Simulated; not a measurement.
# (GaAs)3(MgSe)1 [001] superlattice, started as zinc blende: phonon inputs changed

Wanted: the effect of changed and faulty phonon settings on (GaAs)3(MgSe)1 [001] superlattice, started as zinc blende.

Method: DFT PBEsol, scalar-relativistic, plane waves, PAW.

The structure was built from a prototype and need not be the compound's stable phase.

### 1. Set-up

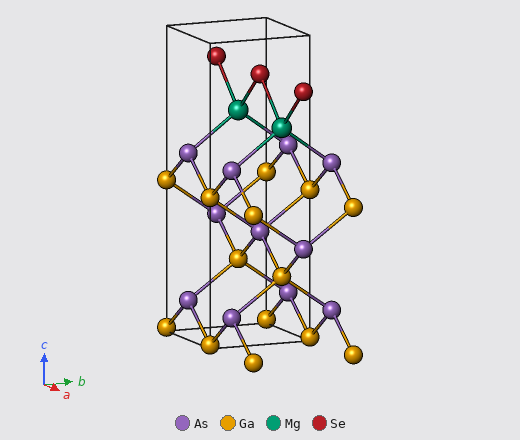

The cell as given, slightly off an axis (arsenic purple, gallium orange, magnesium teal, selenium red). 2×1×1 cells are drawn. Some periodic images of atoms are drawn too.

### 2. Linear response at the zone centre

The cell comes from relaxations at this level that are not shown. The zone centre is the only wavevector solved here; it holds the modes that light can see, as far as symmetry allows. No field response is asked, since the mesh shows no gap.

Contents of input.yaml:

```yaml
crystal:
  lattice:
    - [2.8401887813, 2.8401887813, 0.0]
    - [-2.8839442861, 2.8839442861, 0.0]
    - [0.0, 0.0, 11.6013022561]
  atoms:
    - { symbol: As, position: [0.5, 1.0, 0.1299345491] }
    - { symbol: As, position: [0.0, 0.5, 0.371413055] }
    - { symbol: As, position: [0.5, 1.0, 0.6119957586] }
    - { symbol: Ga, position: [0.0, 0.0, 0.0123894924] }
    - { symbol: Ga, position: [0.5, 0.5, 0.2528035915] }
    - { symbol: Ga, position: [0.0, 0.0, 0.4949150968] }
    - { symbol: Mg, position: [0.5, 0.5, 0.739617892] }
    - { symbol: Se, position: [0.0, 0.5, 0.8869305646] }
kpoints:
  mp_grid: { grid: [12, 12, 4] }
hamiltonian:
  xc: pbesol
scf:
  occupations: { method: methfessel_paxton, width: 0.2 }
output:
  eigenvalues: true
phonons:
  method: dfpt
```

Started as:

```
> dft run input.yaml --threads 8 --pin off --max-ram 14336MiB --backend cpu --events-out ev --progress --plain --runs-dir out
```

Numbers of over 12 decimals in the logs are rounded to 6 here.

What it wrote:

```text
zone centre: on kpoints.mp_grid the ground state, and the responses unless they are solved on pairs of k-points, stand on 222 of the mesh's 576 k-points, reduced under 2 symmetry operations, with k and −k counted as one. Each operation leaves every solved displacement unchanged or reverses it
Engine: dft, x86_64-unknown-linux-gnu
Pseudopotentials: kind: paw
Pseudopotential: As, paw, valence charge 15, recommended cutoff 420 eV (normal), As.paw
Pseudopotential: Ga, paw, valence charge 13, recommended cutoff 420 eV (normal), Ga.paw
Pseudopotential: Mg, paw, valence charge 10, recommended cutoff 420 eV (normal), Mg.paw
Pseudopotential: Se, paw, valence charge 16, recommended cutoff 420 eV (normal), Se.paw
Functional definition: PBEsol
  exchange = pbesol_x
  correlation = pbesol_c
Crystal: 8 atoms, lattice volume = 190.051 Å³
Basis set: ecut = 420 eV, 3743 PW (Γ), exchange–correlation on 54×60×160 points (8 copies of the dense FFT grid, shifted against one another)
Bands: 66, of which v1, the nominal top of the filled ones, is band 55 counted from 1 (54 counted from 0)
Symmetry: 4 space group operations
k-points: 222 of 576 (irreducible under 2 space group operations, time reversal used)
Non-local potential: As, projectors of the file, l = 0: 2, l = 1: 2, l = 2: 3, l = 3: 1
Non-local potential: Ga, projectors of the file, l = 0: 2, l = 1: 2, l = 2: 3, l = 3: 1
Non-local potential: Mg, projectors of the file, l = 0: 3, l = 1: 2, l = 2: 1
Non-local potential: Se, projectors of the file, l = 0: 2, l = 1: 2, l = 2: 3, l = 3: 1
PAW form: soft (Blöchl's): semilocal exchange-correlation on the pseudo side does not see the compensation charge
PAW frozen core: As, regenerated for the run's functional, and the local potential with it (the file was generated under x = pbe(κ = 0.804, μ = 0.219515), c = pbe(β = 0.066725))
PAW frozen core: Ga, regenerated for the run's functional, and the local potential with it (the file was generated under x = pbe(κ = 0.804, μ = 0.219515), c = pbe(β = 0.066725))
PAW frozen core: Mg, regenerated for the run's functional, and the local potential with it (the file was generated under x = pbe(κ = 0.804, μ = 0.219515), c = pbe(β = 0.066725))
PAW frozen core: Se, regenerated for the run's functional, and the local potential with it (the file was generated under x = pbe(κ = 0.804, μ = 0.219515), c = pbe(β = 0.066725))
PAW one-centre angular grid: As, 590 points (default); XC on 64 Gauss nodes
PAW one-centre angular grid: Ga, 590 points (default); XC on 64 Gauss nodes
PAW one-centre angular grid: Mg, 110 points (default); XC on 64 Gauss nodes
PAW one-centre angular grid: Se, 590 points (default); XC on 64 Gauss nodes
Initial density: superposition of atomic densities (neutral atoms: chi_scale 0, normalization atom), corrected by the library's trained network
Initial wavefunctions: pseudopotential atomic-orbital guess
Functional: x = pbesol(κ = 0.804, μ = 0.123457), c = pbesol(β = 0.046)
SCF iter   1: F=—  HF=-33008.396894 eV  |F-HF|=—  |Δ(HF+E_count)|=         —  Δρ=2.88e-3  dr2=4.03e-2  ethr=1.77e-3  ⟨swp⟩=5.8  Hψ=50334  notcnv=0
preconditioner: auto → Kerker (q_TF=auto, 2.491 Å⁻¹)  [metal: Δε(μ)=0.083 eV  Ē_g=13.761 eV  σ=0.200 eV  W_gap=0.33  n_scr=56 (ndim 8)  ℏωp=21.2 eV  f_vac=0.096  D(μ)=0.24/eV (n_scr^D=0)]
SCF iter   2: F=—  HF=-33008.386895 eV  |F-HF|=—  |Δ(HF+E_count)|=   1.00e-2  S|Δr|=    0.00e0  Δρ=1.84e-3  dr2=2.21e-2  ethr=3.67e-5  ⟨swp⟩=2.0  Hψ=22948  notcnv=0
SCF iter   3: F=—  HF=-33008.383891 eV  |F-HF|=—  |Δ(HF+E_count)|=   3.00e-3  S|Δr|=    0.00e0  Δρ=7.49e-4  dr2=7.04e-3  ethr=2.01e-5  ⟨swp⟩=2.5  Hψ=23574  notcnv=0
SCF iter   4: F=—  HF=-33008.383209 eV  |F-HF|=—  |Δ(HF+E_count)|=   6.81e-4  S|Δr|=    0.00e0  Δρ=3.76e-4  dr2=2.57e-3  ethr=6.40e-6  ⟨swp⟩=2.0  Hψ=23737  notcnv=0
SCF iter   5: F=—  HF=-33008.382934 eV  |F-HF|=—  |Δ(HF+E_count)|=   2.75e-4  S|Δr|=    0.00e0  Δρ=3.17e-4  dr2=1.17e-3  ethr=2.34e-6  ⟨swp⟩=2.0  Hψ=17667  notcnv=0
SCF iter   6: F=—  HF=-33008.382797 eV  |F-HF|=—  |Δ(HF+E_count)|=   1.37e-4  S|Δr|=    0.00e0  Δρ=1.74e-4  dr2=2.82e-4  ethr=1.06e-6  ⟨swp⟩=2.0  Hψ=19090  notcnv=0
SCF iter   7: F=—  HF=-33008.382772 eV  |F-HF|=—  |Δ(HF+E_count)|=   2.48e-5  S|Δr|=    0.00e0  Δρ=8.62e-5  dr2=9.08e-5  ethr=2.56e-7  ⟨swp⟩=2.0  Hψ=22488  notcnv=0
SCF iter   8: F=—  HF=-33008.382761 eV  |F-HF|=—  |Δ(HF+E_count)|=   1.12e-5  S|Δr|=    0.00e0  Δρ=4.48e-5  dr2=1.41e-5  ethr=8.26e-8  ⟨swp⟩=2.0  Hψ=23859  notcnv=0
SCF iter   9: F=—  HF=-33008.382762 eV  |F-HF|=—  |Δ(HF+E_count)|=   1.21e-6  S|Δr|=    0.00e0  Δρ=2.48e-5  dr2=3.02e-6  ethr=1.28e-8  ⟨swp⟩=2.0  Hψ=25662  notcnv=0
SCF iter  10: F=—  HF=-33008.382760 eV  |F-HF|=—  |Δ(HF+E_count)|=   1.68e-6  S|Δr|=    0.00e0  Δρ=1.21e-5  dr2=4.77e-7  ethr=2.74e-9  ⟨swp⟩=2.0  Hψ=26103  notcnv=0
SCF iter  11: F=—  HF=-33008.382760 eV  |F-HF|=—  |Δ(HF+E_count)|=   8.83e-9  S|Δr|=    0.00e0  Δρ=5.47e-6  dr2=2.03e-7  ethr=4.34e-10  ⟨swp⟩=2.0  Hψ=25900  notcnv=0
SCF iter  12: F=—  HF=-33008.382760 eV  |F-HF|=—  |Δ(HF+E_count)|=   4.19e-9  S|Δr|=    0.00e0  Δρ=3.25e-6  dr2=1.08e-7  ethr=1.85e-10  ⟨swp⟩=2.0  Hψ=19160  notcnv=0
SCF iter  13: F=—  HF=-33008.382760 eV  |F-HF|=—  |Δ(HF+E_count)|=   6.05e-9  S|Δr|=    0.00e0  Δρ=1.90e-6  dr2=5.20e-8  ethr=9.80e-11  ⟨swp⟩=2.4  Hψ=22711  notcnv=0
SCF iter  14: F=—  HF=-33008.382760 eV  |F-HF|=—  |Δ(HF+E_count)|=   3.98e-9  S|Δr|=    0.00e0  Δρ=1.04e-6  dr2=1.77e-8  ethr=4.73e-11  ⟨swp⟩=2.0  Hψ=20517  notcnv=0
SCF iter  15: F=—  HF=-33008.382760 eV  |F-HF|=—  |Δ(HF+E_count)|=  8.73e-11  S|Δr|=    0.00e0  Δρ=5.52e-7  dr2=6.41e-9  ethr=1.61e-11  ⟨swp⟩=2.2  Hψ=20461  notcnv=0
SCF iter  16: F=—  HF=-33008.382760 eV  |F-HF|=—  |Δ(HF+E_count)|=  9.53e-10  S|Δr|=    0.00e0  Δρ=3.62e-7  dr2=1.28e-9  ethr=5.82e-12  ⟨swp⟩=2.0  Hψ=20560  notcnv=0
SCF iter  17: F=—  HF=-33008.382760 eV  |F-HF|=—  |Δ(HF+E_count)|=  1.16e-10  S|Δr|=    0.00e0  Δρ=2.07e-7  dr2=4.26e-10  ethr=1.16e-12  ⟨swp⟩=2.0  Hψ=19469  notcnv=0
SCF iter  18: F=—  HF=-33008.382760 eV  |F-HF|=—  |Δ(HF+E_count)|=  2.18e-11  S|Δr|=    0.00e0  Δρ=9.80e-8  dr2=2.11e-10  ethr=1.00e-12  ⟨swp⟩=2.9  Hψ=25925  notcnv=0
SCF iter  19: F=—  HF=-33008.382760 eV  |F-HF|=—  |Δ(HF+E_count)|=  4.37e-11  S|Δr|=    0.00e0  Δρ=5.54e-8  dr2=3.56e-11  ethr=1.00e-12  ⟨swp⟩=1.0  Hψ=13678  notcnv=0
SCF iter  20: F=-33008.382760 eV  HF=-33008.382760 eV  |F-HF|=7.28e-12  |Δ(HF+E_count)|=    0.00e0  S|Δr|=    0.00e0  Δρ=3.10e-8  dr2=9.32e-12  ethr=1.00e-12  ⟨swp⟩=9.5  Hψ=77819  notcnv=0
SCF 1 converged in 20 iterations: F = -33008.382760 eV  dr2 = 9.32e-12
  greatest PAW one-centre occupation: 1.000 electrons in one spin orbital (limit 2), on the Mg atom at site 6 (counted from 0), in its partial waves of l = 0
DFPT response loops at Γ: preconditioner auto → Kerker (q_TF=auto, 2.491 Å⁻¹) (partly filled bands, converged f_vac=0.081); β = 1.00, the filter's whole step (`scf.mixing.beta` (0.50) is not read by the response loops under this deck's `scf.mixing.preconditioner`; to damp them name `kerker` or `kerker_dos`, under which they read `scf.mixing.beta`, and type it under 1.00, their step now; both keys bind the ground state too); Broyden in place of MSR1
SCF converged after 20 iterations
Stability not checked: this state was not tested for a lower state beside it, because cold or Methfessel-Paxton smearing, or corrected tetrahedra, fill the levels in a way that the test cannot read (fill_not_monotonic; see scf.lower_state_search)
Free energy (F): -33008.382760 eV
Harris-Foulkes:  -33008.382760 eV  (|F-HF|=7.28e-12)
Internal energy: -33008.384470 eV  (E = F + TS)
E sigma→0 (E₀):  -33008.383188 eV
Entropy (-TS):   0.001709 eV (0.214 meV/atom)
Fermi energy:    7.583371 eV
--- Per-component energies (eV) ---
  E_band       = -1748.453332
  E_kinetic    = 852.336351
  E_local      = -16507.219683  (includes V_loc(G=0)·N_el)
  E_nonlocal   = -1223.387117
  E_hartree    = 8013.795703
  E_xc         = -573.433519
  E_vxc        = -547.182378  (∫ρ·V_xc dr)
  E_paw        = -13377.280416  (= ΣΔE_a)
  E_vpaw       = -350.590877  (= ΣTr[D̂ρ^β])
  E_aug_tail   = -0.000944  (compensation charges beyond the density's cutoff)
  E_ewald      = -10199.750378
  E_core_change = 6.555532  (= ΣΔE_core)
  E_smearing   = 0.001709  (= −TS)
  E_closure    = 0.000000  (closes the sum)
  Σ components = -33008.382760   (vs F -33008.382760, Δ=0.00e0)
--- Band table (eV; the first three rows and the last of 222) ---
  k-point 0: bands = [... 51 lower, 5.9391, 6.7123, 6.9364, 7.4346, 7.4696, 8.4817, 8.6739, 9.3927, ... 7 higher]
  k-point 1: bands = [... 51 lower, 6.0074, 6.0759, 6.8649, 7.4028, 7.9954, 8.5326, 8.6797, 9.3733, ... 7 higher]
  k-point 2: bands = [... 51 lower, 6.0580, 6.0774, 6.7796, 7.3327, 8.3371, 8.5430, 8.8449, 9.3823, ... 7 higher]
  k-point 221: bands = [... 51 lower, 4.3769, 4.4743, 5.0914, 5.2310, 9.2533, 9.3124, 9.5366, 9.6582, ... 7 higher]
--- Phonons (Γ-DFPT): 16 representative perturbations + reference, on 222 of 576 k-points (Σ response iterations 56) ---
  k mesh reduced under 2 symmetry operations, with k and −k counted as one. Each operation leaves every solved displacement unchanged or reverses it
  ASR residual: 3.179e-5 → 0.000e0 eV/Å²; symmetrization residual: 7.335e-6 eV/Å²
  ASR residual per site (eV/Å²): 3.16e-5 1.38e-5 2.35e-5 3.18e-5 1.80e-5 2.27e-5 2.36e-5 2.37e-5
  Γ frequencies (cm⁻¹): 0.00 0.00 0.00 50.40 55.16 59.94 65.15 68.09 72.64 110.24 133.17 182.98 198.68 222.71 224.03 235.04 238.17 252.69 256.43 262.70 262.72 272.86 305.94 327.57
  non-analytic LO–TO correction: not included (Born effective charges unavailable; polar crystals: no LO–TO splitting at Γ)
```

The job ended after 5.9 min (8 threads of Intel Xeon 6975P-C (Granite Rapids), shared host; peak memory 8.1 GiB).

The column dr2 measures how far the density is from self-consistency, as an energy; F and HF (Harris–Foulkes) agree once it is small.

Numbers from this step:

* volume per atom: 23.76 Å³
* gap on the k-mesh: 0 eV
* sum-rule residual before enforcement: 3.18e-5 eV/Å²
* point group: mm2
* highest optical mode at the zone centre (no LO-TO term): 327.6 cm⁻¹
* lowest optical zone-centre mode: 50.4 cm⁻¹

Patterns of degenerate modes are one choice out of their space. The modes at Γ (shares of kinetic energy by element, %):

| mode | frequency (cm⁻¹) | symmetry | As % | Ga % | Mg % | Se % |
| --- | --- | --- | --- | --- | --- | --- |
| 1 | 0.0 | acoustic | 42 | 39 | 5 | 15 |
| 2 | 0.0 | acoustic | 42 | 39 | 5 | 15 |
| 3 | 0.0 | acoustic | 42 | 39 | 5 | 15 |
| 4 | 50.4 | B1 | 28 | 30 | 11 | 31 |
| 5 | 55.2 | B2 | 32 | 46 | 4 | 18 |
| 6 | 59.9 | B2 | 64 | 20 | 16 | 0 |
| 7 | 65.2 | B1 | 30 | 31 | 13 | 26 |
| 8 | 68.1 | B2 | 27 | 59 | 0 | 14 |
| 9 | 72.6 | B1 | 45 | 55 | 0 | 0 |
| 10 | 110.2 | A1 | 39 | 41 | 0 | 20 |
| 11 | 133.2 | A1 | 42 | 26 | 7 | 24 |
| 12 | 183.0 | B2 | 1 | 47 | 0 | 53 |
| 13 | 198.7 | A1 | 66 | 7 | 0 | 27 |
| 14 | 222.7 | B1 | 1 | 1 | 71 | 27 |
| 15 | 224.0 | B2 | 58 | 42 | 0 | 0 |
| 16 | 235.0 | B2 | 53 | 46 | 0 | 1 |
| 17 | 238.2 | A1 | 17 | 77 | 3 | 2 |
| 18 | 252.7 | B1 | 50 | 50 | 1 | 0 |
| 19 | 256.4 | A1 | 44 | 50 | 4 | 2 |
| 20 | 262.7 | not assigned | 36 | 57 | 1 | 7 |
| 21 | 262.7 | not assigned | 54 | 46 | 0 | 0 |
| 22 | 272.9 | B1 | 50 | 49 | 1 | 0 |
| 23 | 305.9 | A1 | 14 | 3 | 81 | 2 |
| 24 | 327.6 | B2 | 24 | 0 | 75 | 0 |

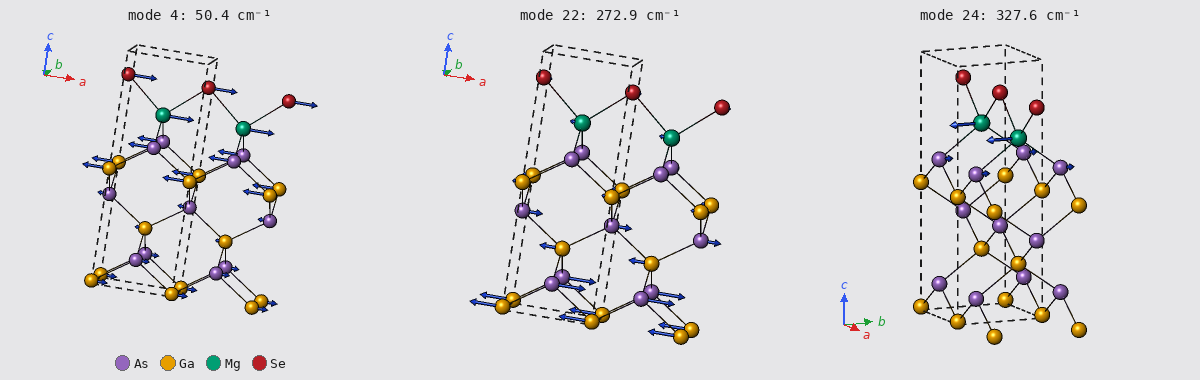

Displacement patterns of modes 4, 22 and 24 at Γ; arrows are exaggerated. 2×1×1 cells are drawn. Some periodic images of atoms are drawn too.

Before it was imposed, the acoustic sum rule was missed by 3.2e-5 eV/Å². Small misses are needed for a sound result but don't prove that mesh and cutoff are converged. The lowest optical mode is real, 50.4 cm⁻¹.

### 3. Test: one atom moved

The change under test: one atom moved. Away from rest the second derivatives are not those of a minimum. Against the base run the input also has a cap on SCF iterations.

input.yaml: that of step 2 with these lines changed.

```diff
@@ -6,3 +6,3 @@
   atoms:
-    - { symbol: As, position: [0.5, 1.0, 0.1299345491] }
+    - { symbol: As, position: [0.5140835709, 0.9861301065, 0.1299345491] }
     - { symbol: As, position: [0.0, 0.5, 0.371413055] }
@@ -20,2 +20,3 @@
   occupations: { method: methfessel_paxton, width: 0.2 }
+  max_iter: 50
 output:
```

What it wrote:

```text
[...]
Crystal: 8 atoms, lattice volume = 190.051 Å³
Basis set: ecut = 420 eV, 3743 PW (Γ), exchange–correlation on 54×60×160 points (8 copies of the dense FFT grid, shifted against one another)
Bands: 66, of which v1, the nominal top of the filled ones, is band 55 counted from 1 (54 counted from 0)
Symmetry: 1 space group operations
k-points: 292 of 576 (time reversal used)
[...]
SCF iter   1: F=—  HF=-33008.365219 eV  |F-HF|=—  |Δ(HF+E_count)|=         —  Δρ=2.88e-3  dr2=4.02e-2  ethr=1.77e-3  ⟨swp⟩=5.8  Hψ=65971  notcnv=0
[...]
SCF iter  21: F=-33008.351409 eV  HF=-33008.351409 eV  |F-HF|=7.28e-12  |Δ(HF+E_count)|=    0.00e0  S|Δr|=    0.00e0  Δρ=3.64e-8  dr2=8.34e-12  ethr=1.00e-12  ⟨swp⟩=10.1  Hψ=96692  notcnv=0
SCF 1 converged in 21 iterations: F = -33008.351409 eV  dr2 = 8.34e-12
[...]
SCF converged after 21 iterations
[...]
Free energy (F): -33008.351409 eV
[...]
Internal energy: -33008.353125 eV  (E = F + TS)
E sigma→0 (E₀):  -33008.351838 eV
Entropy (-TS):   0.001717 eV (0.215 meV/atom)
Fermi energy:    7.580716 eV
[...]
--- Band table (eV; the first three rows and the last of 292) ---
  k-point 0: bands = [... 51 lower, 5.9389, 6.7104, 6.9389, 7.4356, 7.4651, 8.4803, 8.6755, 9.3902, ... 7 higher]
  k-point 1: bands = [... 51 lower, 5.9978, 6.0930, 6.8646, 7.3986, 7.9954, 8.5308, 8.6811, 9.3700, ... 7 higher]
  k-point 2: bands = [... 51 lower, 6.0603, 6.0810, 6.7793, 7.3286, 8.3365, 8.5436, 8.8428, 9.3770, ... 7 higher]
  k-point 291: bands = [... 51 lower, 4.3802, 4.4746, 5.0901, 5.2297, 9.1884, 9.3568, 9.5353, 9.6547, ... 7 higher]
[...]
k mesh reduced under 1 symmetry operation, with k and −k counted as one. Each operation leaves every solved perturbation unchanged. A smaller set is not used because the run's symmetry group and k mesh have no further operation
  ASR residual: 5.094e-5 → 0.000e0 eV/Å²; symmetrization residual: 3.030e-6 eV/Å²
[...]
```

Wall time 14 min (8 threads); peak memory 9.2 GiB.

The run finished. A setting was moved off its sound value on purpose, so it serves as a test and not as the result.

The fault put into the input: an atom off its rest position.

[end of part 1 of 2]

[Logs are printed without paths, hosts, clocks, repeated set-up lines and the standing remarks that a program may print on its own settings, such as how far it seeks lower states.]

[Hosts, paths, dates, database ids (printed as entryN), source tags and the programs' standing remarks are cut or masked in the printed files.]
